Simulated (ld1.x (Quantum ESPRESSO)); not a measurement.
# Pseudopotential generation for tin: PAW, PBEsol, part 2 of 2

Do these settings give a usable potential? It is generated, then checked for transferability, scattering, ghosts and hardness.

ld1.x (Quantum ESPRESSO) 7.5; PBEsol, scalar-relativistic. Earlier steps stand in the parts before.

### 3 Configuration tests

Contents of Sn.test.in:

```
 &input
   title='Sn', zed=50., rel=1, dft='PBESOL', iswitch=2,
   config='[Kr] 4d10 5s2 5p2'
 /
 &test
   file_pseudo='Sn.UPF', nconf=8,
   configts(1)='4s2 4p6 4d10 5s2 5p2',
   configts(2)='4s2 4p6 4d10 5s2 5p1',
   configts(3)='4s2 4p6 4d10 5s2 5p0',
   configts(4)='4s2 4p6 4d10 5s1 5p0',
   configts(5)='4s2 4p6 4d10 5s2 5p1.5',
   configts(6)='4s2 4p6 4d9 5s2 5p3',
   configts(7)='4s2 4p6 4d9 5s2 5p2',
   configts(8)='4s1 4p6 4d10 5s2 5p2'
 /
```

Started as:

```bash
$ ld1.x < Sn.test.in > Sn.test.out
```

Sn.test.out, the pseudopotential blocks:

```text
     ---------------------- Testing the pseudopotential ----------------------

     Sn
     scalar relativistic calculation

     atomic number is 50.00   valence charge is 22.00
     dft =SLA  PW   PSX  PSC   lsd =0 sic =0 latt =0  beta=0.20 tr2=1.0E-14
     mesh =1243 r(mesh) = 100.78374 xmin = -7.00 dx = 0.01250

     n l     nl             e AE (Ry)        e PS (Ry)    De AE-PS (Ry)
     1 0     4S   1( 2.00)       -9.83001       -9.82984       -0.00017
     2 1     4P   1( 6.00)       -6.58282       -6.58270       -0.00012
     3 2     4D   1(10.00)       -1.89569       -1.89559       -0.00010
     2 0     5S   1( 2.00)       -0.77871       -0.77867       -0.00004
     3 1     5P   1( 2.00)       -0.27257       -0.27256       -0.00001

     eps = 2.4E-15  iter = 10

     Etot =  -12348.908598 Ry,   -6174.454299 Ha, -168015.460794 eV
     Etotps =  -708.259647 Ry,    -354.129824 Ha,   -9636.363414 eV

     Ekin =     560.667522 Ry,     280.333761 Ha,    7628.270252 eV
     Encl =   -1305.258916 Ry,    -652.629458 Ha,  -17758.952263 eV
     Ehrt =     360.308361 Ry,     180.154181 Ha,    4902.244996 eV
     Ecxc =    -323.976615 Ry,    -161.988307 Ha,   -4407.926398 eV
     (Ecc =     -17.562706 Ry,      -8.781353 Ha,    -238.952782 eV)

     ---------------------- End of pseudopotential test ----------------------

     ---------------------- Testing the pseudopotential ----------------------

     Sn
     scalar relativistic calculation

     atomic number is 50.00   valence charge is 22.00
     dft =SLA  PW   PSX  PSC   lsd =0 sic =0 latt =0  beta=0.20 tr2=1.0E-14
     mesh =1243 r(mesh) = 100.78374 xmin = -7.00 dx = 0.01250

     n l     nl             e AE (Ry)        e PS (Ry)    De AE-PS (Ry)
     1 0     4S   1( 2.00)      -10.41914      -10.41917        0.00003
     2 1     4P   1( 6.00)       -7.17195       -7.17200        0.00005
     3 2     4D   1(10.00)       -2.48306       -2.48274       -0.00031
     2 0     5S   1( 2.00)       -1.31446       -1.31440       -0.00005
     3 1     5P   1( 1.00)       -0.75583       -0.75582       -0.00002

     eps = 4.3E-15  iter = 13

     Etot =  -12348.401615 Ry,   -6174.200807 Ha, -168008.562931 eV
     Etotps =  -707.752563 Ry,    -353.876281 Ha,   -9629.464179 eV
     dEtot_ae =       0.506984 Ry
     dEtot_ps =       0.507084 Ry,   Delta E=      -0.000101 Ry

     Ekin =     559.999051 Ry,     279.999526 Ha,    7619.175242 eV
     Encl =   -1291.992181 Ry,    -645.996090 Ha,  -17578.449132 eV
     Ehrt =     347.803816 Ry,     173.901908 Ha,    4732.111984 eV
     Ecxc =    -323.563249 Ry,    -161.781625 Ha,   -4402.302274 eV
     (Ecc =     -17.562706 Ry,      -8.781353 Ha,    -238.952782 eV)

     ---------------------- End of pseudopotential test ----------------------

     ---------------------- Testing the pseudopotential ----------------------

     Sn
     scalar relativistic calculation

     atomic number is 50.00   valence charge is 22.00
     dft =SLA  PW   PSX  PSC   lsd =0 sic =0 latt =0  beta=0.20 tr2=1.0E-14
     mesh =1243 r(mesh) = 100.78374 xmin = -7.00 dx = 0.01250

     n l     nl             e AE (Ry)        e PS (Ry)    De AE-PS (Ry)
     1 0     4S   1( 2.00)      -11.11619      -11.11659        0.00040
     2 1     4P   1( 6.00)       -7.86875       -7.86915        0.00040
     3 2     4D   1(10.00)       -3.17543       -3.17484       -0.00059
     2 0     5S   1( 2.00)       -1.92269       -1.92265       -0.00004
     3 1     5P   1( 0.00)       -1.30750       -1.30751        0.00001

     eps = 8.7E-15  iter = 35

     Etot =  -12347.374720 Ry,   -6173.687360 Ha, -167994.591314 eV
     Etotps =  -706.725434 Ry,    -353.362717 Ha,   -9615.489381 eV
     dEtot_ae =       1.533878 Ry
     dEtot_ps =       1.534213 Ry,   Delta E=      -0.000335 Ry

     Ekin =     558.670864 Ry,     279.335432 Ha,    7601.104329 eV
     Encl =   -1275.983058 Ry,    -637.991529 Ha,  -17360.633922 eV
     Ehrt =     333.666992 Ry,     166.833496 Ha,    4539.770693 eV
     Ecxc =    -323.080231 Ry,    -161.540116 Ha,   -4395.730481 eV
     (Ecc =     -17.562706 Ry,      -8.781353 Ha,    -238.952782 eV)

     ---------------------- End of pseudopotential test ----------------------

     ---------------------- Testing the pseudopotential ----------------------

     Sn
     scalar relativistic calculation

     atomic number is 50.00   valence charge is 22.00
     dft =SLA  PW   PSX  PSC   lsd =0 sic =0 latt =0  beta=0.20 tr2=1.0E-14
     mesh =1243 r(mesh) = 100.78374 xmin = -7.00 dx = 0.01250

     n l     nl             e AE (Ry)        e PS (Ry)    De AE-PS (Ry)
     1 0     4S   1( 2.00)      -12.00210      -12.00185       -0.00025
     2 1     4P   1( 6.00)       -8.75323       -8.75307       -0.00016
     3 2     4D   1(10.00)       -4.04674       -4.04623       -0.00052
     2 0     5S   1( 1.00)       -2.64305       -2.64298       -0.00006
     3 1     5P   1( 0.00)       -1.96311       -1.96318        0.00007

     eps = 6.7E-15  iter = 13

     Etot =  -12345.095215 Ry,   -6172.547608 Ha, -167963.577076 eV
     Etotps =  -704.445562 Ry,    -352.222781 Ha,   -9584.470137 eV
     dEtot_ae =       3.813383 Ry
     dEtot_ps =       3.814086 Ry,   Delta E=      -0.000703 Ry

     Ekin =     556.550295 Ry,     278.275148 Ha,    7572.252526 eV
     Encl =   -1255.151702 Ry,    -627.575851 Ha,  -17077.208878 eV
     Ehrt =     316.596380 Ry,     158.298190 Ha,    4307.513197 eV
     Ecxc =    -322.440536 Ry,    -161.220268 Ha,   -4387.026982 eV
     (Ecc =     -17.562706 Ry,      -8.781353 Ha,    -238.952782 eV)

     ---------------------- End of pseudopotential test ----------------------

     ---------------------- Testing the pseudopotential ----------------------

     Sn
     scalar relativistic calculation

     atomic number is 50.00   valence charge is 22.00
     dft =SLA  PW   PSX  PSC   lsd =0 sic =0 latt =0  beta=0.20 tr2=1.0E-14
     mesh =1243 r(mesh) = 100.78374 xmin = -7.00 dx = 0.01250

     n l     nl             e AE (Ry)        e PS (Ry)    De AE-PS (Ry)
     1 0     4S   1( 2.00)      -10.10873      -10.10864       -0.00009
     2 1     4P   1( 6.00)       -6.86156       -6.86151       -0.00005
     3 2     4D   1(10.00)       -2.17383       -2.17364       -0.00019
     2 0     5S   1( 2.00)       -1.03521       -1.03516       -0.00005
     3 1     5P   1( 1.50)       -0.50357       -0.50355       -0.00001

     eps = 2.3E-15  iter = 11

     Etot =  -12348.715617 Ry,   -6174.357808 Ha, -168012.835147 eV
     Etotps =  -708.066627 Ry,    -354.033313 Ha,   -9633.737234 eV
     dEtot_ae =       0.192982 Ry
     dEtot_ps =       0.193021 Ry,   Delta E=      -0.000039 Ry

     Ekin =     560.411196 Ry,     280.205598 Ha,    7624.782753 eV
     Encl =   -1299.016161 Ry,    -649.508080 Ha,  -17674.015242 eV
     Ehrt =     354.320238 Ry,     177.160119 Ha,    4820.772426 eV
     Ecxc =    -323.781900 Ry,    -161.890950 Ha,   -4405.277172 eV
     (Ecc =     -17.562706 Ry,      -8.781353 Ha,    -238.952782 eV)

     ---------------------- End of pseudopotential test ----------------------

     ---------------------- Testing the pseudopotential ----------------------

     Sn
     scalar relativistic calculation

     atomic number is 50.00   valence charge is 22.00
     dft =SLA  PW   PSX  PSC   lsd =0 sic =0 latt =0  beta=0.20 tr2=1.0E-14
     mesh =1243 r(mesh) = 100.78374 xmin = -7.00 dx = 0.01250

     n l     nl             e AE (Ry)        e PS (Ry)    De AE-PS (Ry)
     1 0     4S   1( 2.00)      -10.33509      -10.33656        0.00147
     2 1     4P   1( 6.00)       -7.06749       -7.06765        0.00016
     3 2     4D   1( 9.00)       -2.31787       -2.32250        0.00462
     2 0     5S   1( 2.00)       -0.92076       -0.92091        0.00015
     3 1     5P   1( 3.00)       -0.35327       -0.35312       -0.00015

     eps = 1.7E-15  iter = 15

     Etot =  -12347.115254 Ry,   -6173.557627 Ha, -167991.061098 eV
     Etotps =  -706.463633 Ry,    -353.231816 Ha,   -9611.927391 eV
     dEtot_ae =       1.793345 Ry
     dEtot_ps =       1.796015 Ry,   Delta E=      -0.002670 Ry

     Ekin =     559.340016 Ry,     279.670008 Ha,    7610.208606 eV
     Encl =   -1294.203020 Ry,    -647.101510 Ha,  -17608.529127 eV
     Ehrt =     351.610341 Ry,     175.805170 Ha,    4783.902395 eV
     Ecxc =    -323.210970 Ry,    -161.605485 Ha,   -4397.509266 eV
     (Ecc =     -17.562706 Ry,      -8.781353 Ha,    -238.952782 eV)

     ---------------------- End of pseudopotential test ----------------------

     ---------------------- Testing the pseudopotential ----------------------

     Sn
     scalar relativistic calculation

     atomic number is 50.00   valence charge is 22.00
     dft =SLA  PW   PSX  PSC   lsd =0 sic =0 latt =0  beta=0.20 tr2=1.0E-14
     mesh =1243 r(mesh) = 100.78374 xmin = -7.00 dx = 0.01250

     n l     nl             e AE (Ry)        e PS (Ry)    De AE-PS (Ry)
     1 0     4S   1( 2.00)      -10.95268      -10.95425        0.00157
     2 1     4P   1( 6.00)       -7.68484       -7.68510        0.00026
     3 2     4D   1( 9.00)       -2.93310       -2.93752        0.00443
     2 0     5S   1( 2.00)       -1.48629       -1.48641        0.00011
     3 1     5P   1( 2.00)       -0.87285       -0.87263       -0.00022

     eps = 1.7E-15  iter = 17

     Etot =  -12346.508802 Ry,   -6173.254401 Ha, -167982.809897 eV
     Etotps =  -705.857226 Ry,    -352.928613 Ha,   -9603.676804 eV
     dEtot_ae =       2.399797 Ry
     dEtot_ps =       2.402422 Ry,   Delta E=      -0.002625 Ry

     Ekin =     558.567715 Ry,     279.283857 Ha,    7599.700912 eV
     Encl =   -1280.250935 Ry,    -640.125467 Ha,  -17418.701335 eV
     Ehrt =     338.566211 Ry,     169.283106 Ha,    4606.427973 eV
     Ecxc =    -322.740217 Ry,    -161.370109 Ha,   -4391.104354 eV
     (Ecc =     -17.562706 Ry,      -8.781353 Ha,    -238.952782 eV)

     ---------------------- End of pseudopotential test ----------------------

     ---------------------- Testing the pseudopotential ----------------------

     Sn
     scalar relativistic calculation

     atomic number is 50.00   valence charge is 22.00
     dft =SLA  PW   PSX  PSC   lsd =0 sic =0 latt =0  beta=0.20 tr2=1.0E-14
     mesh =1243 r(mesh) = 100.78374 xmin = -7.00 dx = 0.01250

     n l     nl             e AE (Ry)        e PS (Ry)    De AE-PS (Ry)
     1 0     4S   1( 1.00)      -11.08155      -11.08907        0.00752  !
     2 1     4P   1( 6.00)       -7.80057       -7.80795        0.00738  !
     3 2     4D   1(10.00)       -3.01958       -3.02105        0.00147
     2 0     5S   1( 2.00)       -1.49528       -1.49467       -0.00061
     3 1     5P   1( 2.00)       -0.87644       -0.87659        0.00015

     eps = 4.5E-15  iter = 27

     Etot =  -12338.471575 Ry,   -6169.235788 Ha, -167873.457859 eV
     Etotps =  -697.814692 Ry,    -348.907346 Ha,   -9494.252557 eV
     dEtot_ae =      10.437023 Ry
     dEtot_ps =      10.444955 Ry,   Delta E=      -0.007932 Ry

     Ekin =     547.200834 Ry,     273.600417 Ha,    7445.046618 eV
     Encl =   -1259.494550 Ry,    -629.747275 Ha,  -17136.296331 eV
     Ehrt =     336.763085 Ry,     168.381543 Ha,    4581.895193 eV
     Ecxc =    -322.284061 Ry,    -161.142031 Ha,   -4384.898037 eV
     (Ecc =     -17.562706 Ry,      -8.781353 Ha,    -238.952782 eV)

     ---------------------- End of pseudopotential test ----------------------
```

Excitation and ionisation energies from 4s2 4p6 4d10 5s2 5p2, with the error of the potential.

| valence configuration | charge | ΔE all-electron (eV) | error AE − PS (meV) |
| --- | --- | --- | --- |
| 4s2 4p6 4d10 5s2 5p1 | +1 | 6.898 | -1.4 |
| 4s2 4p6 4d10 5s2 5p0 | +2 | 20.869 | -4.6 |
| 4s2 4p6 4d10 5s1 5p0 | +3 | 51.884 | -9.6 |
| 4s2 4p6 4d10 5s2 5p1.5 | +0.5 | 2.626 | -0.5 |
| 4s2 4p6 4d9 5s2 5p3 | 0 | 24.400 | -36 |
| 4s2 4p6 4d9 5s2 5p2 | +1 | 32.651 | -36 |
| 4s1 4p6 4d10 5s2 5p2 | +1 | 142.003 | -108 |

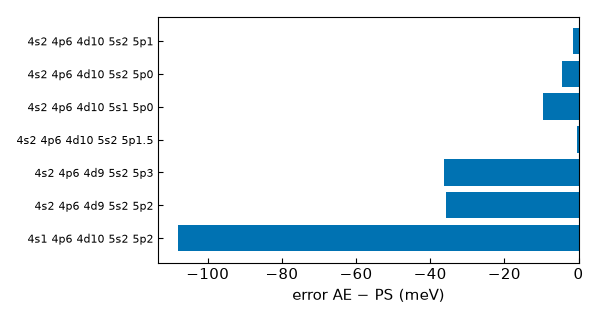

Error of the potential in each test configuration.

### 4 Scattering by logarithmic derivatives

Taken from the files of the generation run. The phase is arctan(r·u′/u) with u = r·R, unwrapped, with energies in Ry. A pole is an energy at which the radial function vanishes at the test radius. The pseudo phase is shifted by a multiple of π to meet the all-electron one at the reference energy. Levels narrower than the energy grid can be missing from the poles. Left out: p, where the overlap operator is not positive , so their phases aren't trusted. The last column is the largest difference on the grid between −1 and +1 Ry.

| channel | radius (bohr) | reference (Ry) | poles AE | poles PS | window around the reference with phases within 0.05 rad (Ry) | largest difference near zero (rad) |
| --- | --- | --- | --- | --- | --- | --- |
| s | 1.95 | -0.78 | -9.77, 4.27 | -9.77, 4.21 | the whole range | 0.001 |
| d | 1.95 | -1.90 | -1.42 | -2.85, -1.42 | -2.6 to 1.8 | 0.015 |

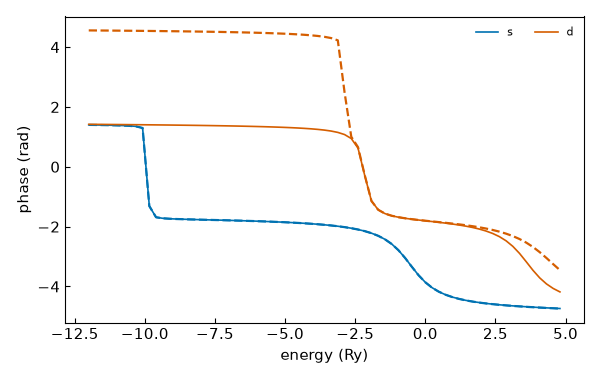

All-electron (solid) and pseudo (dashed) phases against energy.

### 5 Cutoff and ghost test in a Bessel basis

This step uses the generator's waves and projectors in a separate script. Basis: spherical Bessel functions vanishing at 20 bohr, q² up to the cutoff; potential fixed at the reference.

No cutoffs are read. The overlap operator is not positive in p (lowest eigenvalue -0.084), so the test is not defined there. Ghost test: ghost state, bound below the all-electron valence or empty levels of the same l: d at -39.0 eV (p not tested).

### 6 Summary of results

This closing draws on all 2 parts.

```
                                                quantity                               value
                                                 cutoffs                      not determined
                                            bound ghosts                      d at -39.02 eV
                            largest test error (AE − PS)  -108 meV, for 4s1 4p6 4d10 5s2 5p2
largest phase difference near zero energy, channels read                           0.015 rad
         lowest eigenvalue of the overlap (Bessel basis)                          -0.084 (p)
```

It has a bound ghost (d), a state that the atom doesn't have, and that rules the file out. The overlap operator is not positive definite in p, so a plane-wave run would break down once the basis is large enough. The worst unpolarised test, 4s1 4p6 4d10 5s2 5p2, is off by 108 meV on 142.0 eV; by total energies transferability rates as fair for so large an energy. That test lies far up in energy; among those under 40 eV, nearer to bonding, the largest error is 36 meV. No cutoffs are read. Near zero energy the phases of the channels with partial waves that could be evaluated agree within 0.015 rad. The pseudo curves have a pole with no partner nearby in the atom's: d at -2.85 Ry. These are tests on the free atom; a crystal test is still owed.

The run behind this took 1.9 s of wall time on one thread of Arm Neoverse V2. The machine was shared with other jobs.
